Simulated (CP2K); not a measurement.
# Carbonyl sulfide: bond lengths and angles

Carbonyl sulfide (CSO), its geometry optimised with PBE in CP2K.

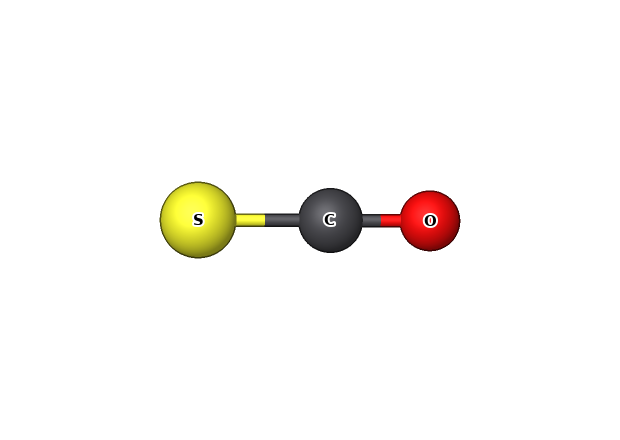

Among the bonds the shortest is an O–C bond with 1.176 Å, the longest a C–S bond with 1.565 Å.

| bond | length (Å) |
| --- | --- |
| O–C | 1.176 |
| C–S | 1.565 |

| angle | degrees |
| --- | --- |
| O–C–S | 180.0 |

Run time: 22 s on 2 threads of Arm Neoverse V2, shared host (CP2K, relaxation, PBE, COS, 3 atoms, basis TZV2P-MOLOPT).
